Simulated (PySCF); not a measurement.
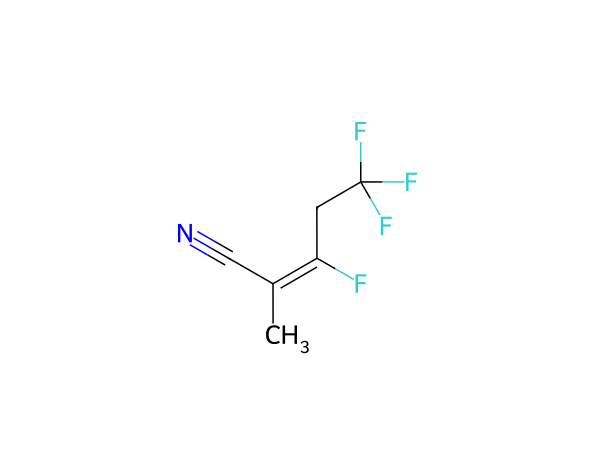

Structural formula above. The computed structure is the end point of a PBE0-D3(BJ)/def2-SVP optimisation. No frequency run is at hand to confirm it as a minimum.

Describe the 3D structure.

The molecule is C6H5F4N. Its SMILES string is `C/C(C#N)=C(\F)CC(F)(F)F`. It has no ring. Among its groups: nitrile, alkene, C–F bond. This geometry has C1 symmetry. Coordination: 3 C tetrahedral; 2 C trigonal planar; 1 C linear.

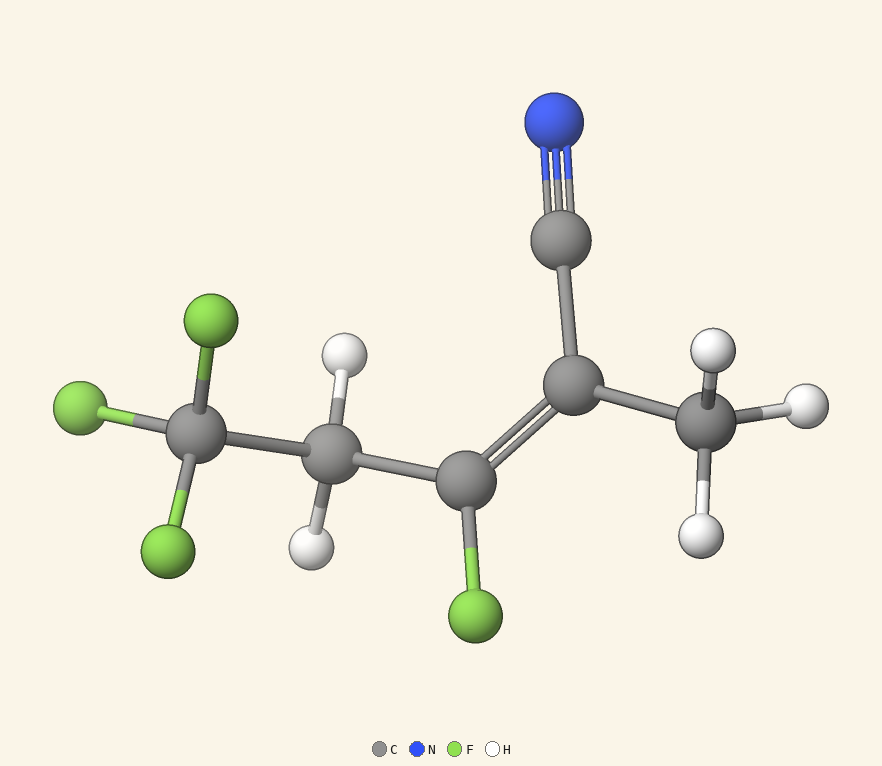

The PBE0-D3(BJ)/def2-SVP geometry optimisation behind this (16 atoms in its input) took 2.3 min on one thread of Intel Xeon Platinum 8259CL, with a peak memory of 0.75 GiB. The host was shared with other jobs.
